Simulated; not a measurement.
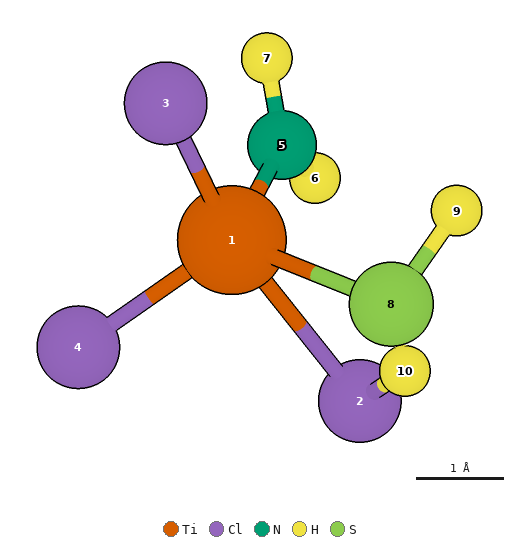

Fig. 1: The structure as given in the input (ball-and-stick view, seen at a tilt; atoms are numbered from 1 in the order of the input). Sticks mark near contacts. Bond lengths as drawn: Cl–H 1.51 Å, Cl–Ti 2.20 to 2.74 Å, H–N 1.02 Å, H–S 1.35 Å, N–Ti 1.84 Å and S–Ti 2.51 Å.

TiNH4SCl3: molecular dynamics (part 1 of 3)

TiNH4SCl3, computed with RKS B3LYP/def2-SVP.

It belongs to a series of runs on one base structure; here: dynamics from the highest image of the converged band. Figures and captions count atoms from 1; the log counts them from 0 in places.

**Input file**
```yaml
crystal:
  periodic: [false, false, false]
  atoms:
    - { symbol: Ti, position_ang: [0.221303, -0.35154, -0.01762] }
    - { symbol: Cl, position_ang: [-0.967551, -1.105972, 2.329412] }
    - { symbol: Cl, position_ang: [1.462459, -0.132161, -1.81599] }
    - { symbol: Cl, position_ang: [-0.478675, 1.695505, 0.395881] }
    - { symbol: "N", position_ang: [-1.013906, -1.512541, -0.732333] }
    - { symbol: H, position_ang: [-1.827951, -1.817185, -0.198849] }
    - { symbol: H, position_ang: [-1.063055, -1.774061, -1.716016] }
    - { symbol: S, position_ang: [1.97843, -1.494293, 1.359496] }
    - { symbol: H, position_ang: [1.798773, -2.662098, 0.696308] }
    - { symbol: H, position_ang: [0.471473, -1.528455, 2.179312] }
basis:
  gaussian: { orbitals: def2-SVP }
hamiltonian:
  xc: b3lyp
md:
  timestep: 0.5
  n_steps: 200
  ensemble: nve
  temperature: 300.0
  initial_velocities: maxwell_boltzmann
  seed: 10455
```

Hardware: 4 threads of Intel Xeon @ 2.60GHz (Ice Lake), 24 GiB of memory available, shared host.

Launch command:
```bash
dft run input.yaml --threads 4 --pin off --max-ram 5120MiB --backend cpu --events-out ev --progress --plain --runs-dir out
```

**What the program printed**
```
Engine: dft, x86_64-unknown-linux-gnu
Functional definition: B3LYP
  parameter a0 = 0.2
  parameter ax = 0.72
  parameter ac = 0.81
  exchange = (1 - a0 - ax)*slater_x + ax*b88_x + a0*exact_x
  correlation = (1 - ac)*vwn_rpa_c + ac*lyp_c
1469 factors; integrals over basis functions are off by at most 3.2e-4 eV
mean field evaluation 1: about -73052.6192 eV, gradient 6.6e1 eV
mean field evaluation 2: about -72805.3581 eV, gradient 3.6e2 eV
mean field evaluation 4: about -73058.8286 eV, gradient 3.8e1 eV
mean field evaluation 8: about -73062.2432 eV, gradient 2.0e-1 eV
mean field evaluation 16: about -73062.2809 eV, gradient 3.4e-4 eV
mean field -73062.28094969 eV, -2684.9893015085 hartree, gradient 8.9e-5 eV, S^2 0.000000; 0 other end points of the search recorded, 0 dependent functions left out
the calculation of the forces begins
reference -73062.28132104 eV, -2684.9893151553 hartree; 50, 50 occupied and 87, 87 virtual orbitals, 1469 factors
md step     0: t =     0.00 fs  T =   300.0 K  F+E_penalty+E_count = -73062.28094969 eV  E_kin = 0.310224 eV  conserved = -73061.97072570 eV  (32 SCF iters)
these checks for a lower state are left out or cut short: starts, cluster_reference, orbital_swaps, neighbouring_geometries, increment
1469 factors; integrals over basis functions are off by at most 3.4e-4 eV
mean field -73062.27685056 eV, -2684.9891508683 hartree, gradient 1.7e-5 eV, S^2 0.000000; 0 other end points of the search recorded, 0 dependent functions left out
the calculation of the forces begins
reference -73062.27722184 eV, -2684.9891645125 hartree; 50, 50 occupied and 87, 87 virtual orbitals, 1469 factors
md step     1: t =     0.50 fs  T =   296.1 K  F+E_penalty+E_count = -73062.27685056 eV  E_kin = 0.306155 eV  conserved = -73061.97069544 eV  (36 SCF iters)
[... from here on the SCF iterations and repeated set-up lines of each step are left out, up to the last step ...]
md step     2: t =     1.00 fs  T =   285.1 K  F+E_penalty+E_count = -73062.26535705 eV  E_kin = 0.294802 eV  conserved = -73061.97055465 eV  (36 SCF iters)
md step     3: t =     1.50 fs  T =   269.3 K  F+E_penalty+E_count = -73062.24879109 eV  E_kin = 0.278449 eV  conserved = -73061.97034231 eV  (36 SCF iters)
md step     4: t =     2.00 fs  T =   251.9 K  F+E_penalty+E_count = -73062.23056922 eV  E_kin = 0.260448 eV  conserved = -73061.97012166 eV  (36 SCF iters)
md step     5: t =     2.50 fs  T =   236.2 K  F+E_penalty+E_count = -73062.21419846 eV  E_kin = 0.244236 eV  conserved = -73061.96996239 eV  (37 SCF iters)
md step     6: t =     3.00 fs  T =   224.6 K  F+E_penalty+E_count = -73062.20220008 eV  E_kin = 0.232287 eV  conserved = -73061.96991355 eV  (37 SCF iters)
md step     7: t =     3.50 fs  T =   217.9 K  F+E_penalty+E_count = -73062.19535187 eV  E_kin = 0.225367 eV  conserved = -73061.96998448 eV  (37 SCF iters)
md step     8: t =     4.00 fs  T =   215.1 K  F+E_penalty+E_count = -73062.19255046 eV  E_kin = 0.222411 eV  conserved = -73061.97013958 eV  (37 SCF iters)
md step     9: t =     4.50 fs  T =   213.8 K  F+E_penalty+E_count = -73062.19136743 eV  E_kin = 0.221056 eV  conserved = -73061.97031160 eV  (37 SCF iters)
md step    10: t =     5.00 fs  T =   211.4 K  F+E_penalty+E_count = -73062.18908350 eV  E_kin = 0.218653 eV  conserved = -73061.97043086 eV  (37 SCF iters)
md step    11: t =     5.50 fs  T =   206.3 K  F+E_penalty+E_count = -73062.18377290 eV  E_kin = 0.213321 eV  conserved = -73061.97045212 eV  (36 SCF iters)
md step    12: t =     6.00 fs  T =   197.9 K  F+E_penalty+E_count = -73062.17500752 eV  E_kin = 0.204634 eV  conserved = -73061.97037304 eV  (37 SCF iters)
md step    13: t =     6.50 fs  T =   187.3 K  F+E_penalty+E_count = -73062.16391147 eV  E_kin = 0.193680 eV  conserved = -73061.97023179 eV  (37 SCF iters)
md step    14: t =     7.00 fs  T =   176.5 K  F+E_penalty+E_count = -73062.15258778 eV  E_kin = 0.182500 eV  conserved = -73061.97008824 eV  (37 SCF iters)
md step    15: t =     7.50 fs  T =   167.5 K  F+E_penalty+E_count = -73062.14320919 eV  E_kin = 0.173214 eV  conserved = -73061.96999503 eV  (37 SCF iters)
md step    16: t =     8.00 fs  T =   161.7 K  F+E_penalty+E_count = -73062.13720812 eV  E_kin = 0.167232 eV  conserved = -73061.96997587 eV  (31 SCF iters)
md step    17: t =     8.50 fs  T =   159.5 K  F+E_penalty+E_count = -73062.13490836 eV  E_kin = 0.164889 eV  conserved = -73061.97001900 eV  (34 SCF iters)
md step    18: t =     9.00 fs  T =   160.1 K  F+E_penalty+E_count = -73062.13568276 eV  E_kin = 0.165591 eV  conserved = -73061.97009182 eV  (37 SCF iters)
md step    19: t =     9.50 fs  T =   162.7 K  F+E_penalty+E_count = -73062.13843574 eV  E_kin = 0.168274 eV  conserved = -73061.97016189 eV  (37 SCF iters)
md step    20: t =    10.00 fs  T =   166.2 K  F+E_penalty+E_count = -73062.14209614 eV  E_kin = 0.171884 eV  conserved = -73061.97021223 eV  (37 SCF iters)
md step    21: t =    10.50 fs  T =   169.9 K  F+E_penalty+E_count = -73062.14588383 eV  E_kin = 0.175639 eV  conserved = -73061.97024459 eV  (36 SCF iters)
md step    22: t =    11.00 fs  T =   173.1 K  F+E_penalty+E_count = -73062.14929409 eV  E_kin = 0.179022 eV  conserved = -73061.97027217 eV  (37 SCF iters)
md step    23: t =    11.50 fs  T =   175.6 K  F+E_penalty+E_count = -73062.15190381 eV  E_kin = 0.181596 eV  conserved = -73061.97030790 eV  (36 SCF iters)
md step    24: t =    12.00 fs  T =   176.8 K  F+E_penalty+E_count = -73062.15317377 eV  E_kin = 0.182818 eV  conserved = -73061.97035597 eV  (37 SCF iters)
md step    25: t =    12.50 fs  T =   176.0 K  F+E_penalty+E_count = -73062.15239115 eV  E_kin = 0.181984 eV  conserved = -73061.97040666 eV  (37 SCF iters)
md step    26: t =    13.00 fs  T =   172.5 K  F+E_penalty+E_count = -73062.14881821 eV  E_kin = 0.178380 eV  conserved = -73061.97043860 eV  (37 SCF iters)
md step    27: t =    13.50 fs  T =   165.9 K  F+E_penalty+E_count = -73062.14200642 eV  E_kin = 0.171577 eV  conserved = -73061.97042957 eV  (37 SCF iters)
md step    28: t =    14.00 fs  T =   156.4 K  F+E_penalty+E_count = -73062.13213583 eV  E_kin = 0.161769 eV  conserved = -73061.97036700 eV  (36 SCF iters)
md step    29: t =    14.50 fs  T =   145.0 K  F+E_penalty+E_count = -73062.12020675 eV  E_kin = 0.149950 eV  conserved = -73061.97025706 eV  (37 SCF iters)
md step    30: t =    15.00 fs  T =   133.3 K  F+E_penalty+E_count = -73062.10794179 eV  E_kin = 0.137815 eV  conserved = -73061.97012686 eV  (37 SCF iters)
md step    31: t =    15.50 fs  T =   123.2 K  F+E_penalty+E_count = -73062.09736948 eV  E_kin = 0.127353 eV  conserved = -73061.97001610 eV  (31 SCF iters)
md step    32: t =    16.00 fs  T =   116.3 K  F+E_penalty+E_count = -73062.09021025 eV  E_kin = 0.120247 eV  conserved = -73061.96996290 eV  (31 SCF iters)
md step    33: t =    16.50 fs  T =   113.4 K  F+E_penalty+E_count = -73062.08728719 eV  E_kin = 0.117299 eV  conserved = -73061.96998803 eV  (29 SCF iters)
md step    34: t =    17.00 fs  T =   114.2 K  F+E_penalty+E_count = -73062.08819836 eV  E_kin = 0.118113 eV  conserved = -73061.97008544 eV  (30 SCF iters)
md step    35: t =    17.50 fs  T =   117.2 K  F+E_penalty+E_count = -73062.09139757 eV  E_kin = 0.121174 eV  conserved = -73061.97022394 eV  (38 SCF iters)
md step    36: t =    18.00 fs  T =   120.2 K  F+E_penalty+E_count = -73062.09467613 eV  E_kin = 0.124319 eV  conserved = -73061.97035689 eV  (37 SCF iters)
md step    37: t =    18.50 fs  T =   121.3 K  F+E_penalty+E_count = -73062.09588909 eV  E_kin = 0.125449 eV  conserved = -73061.97043967 eV  (35 SCF iters)
md step    38: t =    19.00 fs  T =   119.2 K  F+E_penalty+E_count = -73062.09366549 eV  E_kin = 0.123221 eV  conserved = -73061.97044451 eV  (38 SCF iters)
md step    39: t =    19.50 fs  T =   113.6 K  F+E_penalty+E_count = -73062.08785626 eV  E_kin = 0.117487 eV  conserved = -73061.97036976 eV  (38 SCF iters)
md step    40: t =    20.00 fs  T =   105.7 K  F+E_penalty+E_count = -73062.07957640 eV  E_kin = 0.109338 eV  conserved = -73061.97023843 eV  (38 SCF iters)
md step    41: t =    20.50 fs  T =    97.4 K  F+E_penalty+E_count = -73062.07085467 eV  E_kin = 0.100766 eV  conserved = -73061.97008881 eV  (30 SCF iters)
md step    42: t =    21.00 fs  T =    91.0 K  F+E_penalty+E_count = -73062.06402982 eV  E_kin = 0.094067 eV  conserved = -73061.96996326 eV  (30 SCF iters)
md step    43: t =    21.50 fs  T =    88.2 K  F+E_penalty+E_count = -73062.06108112 eV  E_kin = 0.091185 eV  conserved = -73061.96989594 eV  (30 SCF iters)
md step    44: t =    22.00 fs  T =    90.1 K  F+E_penalty+E_count = -73062.06307558 eV  E_kin = 0.093169 eV  conserved = -73061.96990636 eV  (29 SCF iters)
md step    45: t =    22.50 fs  T =    96.6 K  F+E_penalty+E_count = -73062.06985429 eV  E_kin = 0.099860 eV  conserved = -73061.96999448 eV  (31 SCF iters)
md step    46: t =    23.00 fs  T =   106.3 K  F+E_penalty+E_count = -73062.08002959 eV  E_kin = 0.109889 eV  conserved = -73061.97014089 eV  (31 SCF iters)
md step    47: t =    23.50 fs  T =   117.0 K  F+E_penalty+E_count = -73062.09130028 eV  E_kin = 0.120991 eV  conserved = -73061.97030919 eV  (31 SCF iters)
md step    48: t =    24.00 fs  T =   126.3 K  F+E_penalty+E_count = -73062.10103523 eV  E_kin = 0.130581 eV  conserved = -73061.97045377 eV  (38 SCF iters)
md step    49: t =    24.50 fs  T =   132.0 K  F+E_penalty+E_count = -73062.10699938 eV  E_kin = 0.136468 eV  conserved = -73061.97053143 eV  (38 SCF iters)
md step    50: t =    25.00 fs  T =   133.0 K  F+E_penalty+E_count = -73062.10802936 eV  E_kin = 0.137513 eV  conserved = -73061.97051587 eV  (38 SCF iters)
md step    51: t =    25.50 fs  T =   129.6 K  F+E_penalty+E_count = -73062.10443267 eV  E_kin = 0.134023 eV  conserved = -73061.97040928 eV  (38 SCF iters)
md step    52: t =    26.00 fs  T =   123.5 K  F+E_penalty+E_count = -73062.09793825 eV  E_kin = 0.127694 eV  conserved = -73061.97024443 eV  (39 SCF iters)
md step    53: t =    26.50 fs  T =   117.1 K  F+E_penalty+E_count = -73062.09117257 eV  E_kin = 0.121099 eV  conserved = -73061.97007395 eV  (32 SCF iters)
md step    54: t =    27.00 fs  T =   113.0 K  F+E_penalty+E_count = -73062.08682951 eV  E_kin = 0.116878 eV  conserved = -73061.96995167 eV  (30 SCF iters)
md step    55: t =    27.50 fs  T =   113.1 K  F+E_penalty+E_count = -73062.08683356 eV  E_kin = 0.116921 eV  conserved = -73061.96991272 eV  (30 SCF iters)
md step    56: t =    28.00 fs  T =   117.8 K  F+E_penalty+E_count = -73062.09180227 eV  E_kin = 0.121841 eV  conserved = -73061.96996093 eV  (31 SCF iters)
md step    57: t =    28.50 fs  T =   126.6 K  F+E_penalty+E_count = -73062.10098795 eV  E_kin = 0.130917 eV  conserved = -73061.97007075 eV  (31 SCF iters)
md step    58: t =    29.00 fs  T =   137.8 K  F+E_penalty+E_count = -73062.11267608 eV  E_kin = 0.142477 eV  conserved = -73061.97019932 eV  (34 SCF iters)
md step    59: t =    29.50 fs  T =   149.4 K  F+E_penalty+E_count = -73062.12484711 eV  E_kin = 0.154542 eV  conserved = -73061.97030505 eV  (38 SCF iters)
md step    60: t =    30.00 fs  T =   160.0 K  F+E_penalty+E_count = -73062.13582144 eV  E_kin = 0.165459 eV  conserved = -73061.97036277 eV  (38 SCF iters)
md step    61: t =    30.50 fs  T =   168.5 K  F+E_penalty+E_count = -73062.14465189 eV  E_kin = 0.174282 eV  conserved = -73061.97036949 eV  (38 SCF iters)
md step    62: t =    31.00 fs  T =   174.9 K  F+E_penalty+E_count = -73062.15116898 eV  E_kin = 0.180827 eV  conserved = -73061.97034201 eV  (38 SCF iters)
md step    63: t =    31.50 fs  T =   179.3 K  F+E_penalty+E_count = -73062.15573658 eV  E_kin = 0.185433 eV  conserved = -73061.97030399 eV  (38 SCF iters)
md step    64: t =    32.00 fs  T =   182.4 K  F+E_penalty+E_count = -73062.15889144 eV  E_kin = 0.188616 eV  conserved = -73061.97027503 eV  (38 SCF iters)
md step    65: t =    32.50 fs  T =   184.5 K  F+E_penalty+E_count = -73062.16104542 eV  E_kin = 0.190783 eV  conserved = -73061.97026275 eV  (38 SCF iters)
md step    66: t =    33.00 fs  T =   185.8 K  F+E_penalty+E_count = -73062.16237200 eV  E_kin = 0.192112 eV  conserved = -73061.97025991 eV  (38 SCF iters)
md step    67: t =    33.50 fs  T =   186.3 K  F+E_penalty+E_count = -73062.16290370 eV  E_kin = 0.192651 eV  conserved = -73061.97025241 eV  (38 SCF iters)
md step    68: t =    34.00 fs  T =   186.2 K  F+E_penalty+E_count = -73062.16274744 eV  E_kin = 0.192520 eV  conserved = -73061.97022763 eV  (37 SCF iters)
md step    69: t =    34.50 fs  T =   185.8 K  F+E_penalty+E_count = -73062.16226751 eV  E_kin = 0.192082 eV  conserved = -73061.97018592 eV  (37 SCF iters)
md step    70: t =    35.00 fs  T =   185.6 K  F+E_penalty+E_count = -73062.16207261 eV  E_kin = 0.191928 eV  conserved = -73061.97014457 eV  (38 SCF iters)
md step    71: t =    35.50 fs  T =   186.3 K  F+E_penalty+E_count = -73062.16274437 eV  E_kin = 0.192612 eV  conserved = -73061.97013276 eV  (38 SCF iters)
md step    72: t =    36.00 fs  T =   187.8 K  F+E_penalty+E_count = -73062.16440331 eV  E_kin = 0.194229 eV  conserved = -73061.97017439 eV  (38 SCF iters)
md step    73: t =    36.50 fs  T =   189.6 K  F+E_penalty+E_count = -73062.16636206 eV  E_kin = 0.196091 eV  conserved = -73061.97027065 eV  (38 SCF iters)
md step    74: t =    37.00 fs  T =   190.3 K  F+E_penalty+E_count = -73062.16712871 eV  E_kin = 0.196737 eV  conserved = -73061.97039209 eV  (38 SCF iters)
md step    75: t =    37.50 fs  T =   188.0 K  F+E_penalty+E_count = -73062.16486977 eV  E_kin = 0.194382 eV  conserved = -73061.97048764 eV  (38 SCF iters)
md step    76: t =    38.00 fs  T =   181.5 K  F+E_penalty+E_count = -73062.15819146 eV  E_kin = 0.187684 eV  conserved = -73061.97050707 eV  (35 SCF iters)
md step    77: t =    38.50 fs  T =   170.7 K  F+E_penalty+E_count = -73062.14690257 eV  E_kin = 0.176478 eV  conserved = -73061.97042454 eV  (38 SCF iters)
md step    78: t =    39.00 fs  T =   156.8 K  F+E_penalty+E_count = -73062.13239659 eV  E_kin = 0.162144 eV  conserved = -73061.97025294 eV  (38 SCF iters)
md step    79: t =    39.50 fs  T =   142.5 K  F+E_penalty+E_count = -73062.11743535 eV  E_kin = 0.147393 eV  conserved = -73061.97004223 eV  (38 SCF iters)
md step    80: t =    40.00 fs  T =   131.0 K  F+E_penalty+E_count = -73062.10536308 eV  E_kin = 0.135501 eV  conserved = -73061.96986204 eV  (31 SCF iters)
md step    81: t =    40.50 fs  T =   125.0 K  F+E_penalty+E_count = -73062.09902319 eV  E_kin = 0.129248 eV  conserved = -73061.96977527 eV  (31 SCF iters)
md step    82: t =    41.00 fs  T =   125.7 K  F+E_penalty+E_count = -73062.09979046 eV  E_kin = 0.129979 eV  conserved = -73061.96981162 eV  (30 SCF iters)
md step    83: t =    41.50 fs  T =   132.6 K  F+E_penalty+E_count = -73062.10710597 eV  E_kin = 0.137149 eV  conserved = -73061.96995692 eV  (31 SCF iters)
md step    84: t =    42.00 fs  T =   143.6 K  F+E_penalty+E_count = -73062.11868743 eV  E_kin = 0.148527 eV  conserved = -73061.97016045 eV  (37 SCF iters)
md step    85: t =    42.50 fs  T =   155.7 K  F+E_penalty+E_count = -73062.13131074 eV  E_kin = 0.160955 eV  conserved = -73061.97035537 eV  (36 SCF iters)
md step    86: t =    43.00 fs  T =   165.7 K  F+E_penalty+E_count = -73062.14184992 eV  E_kin = 0.171367 eV  conserved = -73061.97048270 eV  (37 SCF iters)
md step    87: t =    43.50 fs  T =   171.8 K  F+E_penalty+E_count = -73062.14820491 eV  E_kin = 0.177695 eV  conserved = -73061.97050996 eV  (37 SCF iters)
md step    88: t =    44.00 fs  T =   173.5 K  F+E_penalty+E_count = -73062.14982546 eV  E_kin = 0.179386 eV  conserved = -73061.97043948 eV  (36 SCF iters)
md step    89: t =    44.50 fs  T =   171.5 K  F+E_penalty+E_count = -73062.14769056 eV  E_kin = 0.177384 eV  conserved = -73061.97030632 eV  (36 SCF iters)
md step    90: t =    45.00 fs  T =   167.9 K  F+E_penalty+E_count = -73062.14377646 eV  E_kin = 0.173612 eV  conserved = -73061.97016433 eV  (37 SCF iters)
md step    91: t =    45.50 fs  T =   164.6 K  F+E_penalty+E_count = -73062.14022746 eV  E_kin = 0.170161 eV  conserved = -73061.97006611 eV  (36 SCF iters)
md step    92: t =    46.00 fs  T =   163.0 K  F+E_penalty+E_count = -73062.13855711 eV  E_kin = 0.168518 eV  conserved = -73061.97003933 eV  (37 SCF iters)
md step    93: t =    46.50 fs  T =   163.6 K  F+E_penalty+E_count = -73062.13920988 eV  E_kin = 0.169130 eV  conserved = -73061.97007954 eV  (37 SCF iters)
md step    94: t =    47.00 fs  T =   165.8 K  F+E_penalty+E_count = -73062.14161727 eV  E_kin = 0.171461 eV  conserved = -73061.97015610 eV  (37 SCF iters)
md step    95: t =    47.50 fs  T =   168.7 K  F+E_penalty+E_count = -73062.14464362 eV  E_kin = 0.174410 eV  conserved = -73061.97023336 eV  (36 SCF iters)
md step    96: t =    48.00 fs  T =   171.0 K  F+E_penalty+E_count = -73062.14712981 eV  E_kin = 0.176843 eV  conserved = -73061.97028725 eV  (34 SCF iters)
md step    97: t =    48.50 fs  T =   172.1 K  F+E_penalty+E_count = -73062.14826919 eV  E_kin = 0.177957 eV  conserved = -73061.97031247 eV  (37 SCF iters)
md step    98: t =    49.00 fs  T =   171.5 K  F+E_penalty+E_count = -73062.14770183 eV  E_kin = 0.177384 eV  conserved = -73061.97031754 eV  (37 SCF iters)
md step    99: t =    49.50 fs  T =   169.3 K  F+E_penalty+E_count = -73062.14539315 eV  E_kin = 0.175079 eV  conserved = -73061.97031459 eV  (37 SCF iters)
md step   100: t =    50.00 fs  T =   165.5 K  F+E_penalty+E_count = -73062.14145346 eV  E_kin = 0.171144 eV  conserved = -73061.97030933 eV  (37 SCF iters)
md step   101: t =    50.50 fs  T =   160.3 K  F+E_penalty+E_count = -73062.13604215 eV  E_kin = 0.165744 eV  conserved = -73061.97029823 eV  (37 SCF iters)
md step   102: t =    51.00 fs  T =   153.9 K  F+E_penalty+E_count = -73062.12940841 eV  E_kin = 0.159136 eV  conserved = -73061.97027215 eV  (37 SCF iters)
md step   103: t =    51.50 fs  T =   146.8 K  F+E_penalty+E_count = -73062.12201941 eV  E_kin = 0.151796 eV  conserved = -73061.97022340 eV  (37 SCF iters)
md step   104: t =    52.00 fs  T =   139.7 K  F+E_penalty+E_count = -73062.11466505 eV  E_kin = 0.144511 eV  conserved = -73061.97015393 eV  (37 SCF iters)
```

Timing: the B3LYP/def2-SVP dynamics run behind this (10 atoms in its input) took 10 min of wall time on 4 threads of Intel Xeon at 2.6 GHz (Ice Lake). The machine was shared with other jobs. The program was a development build.
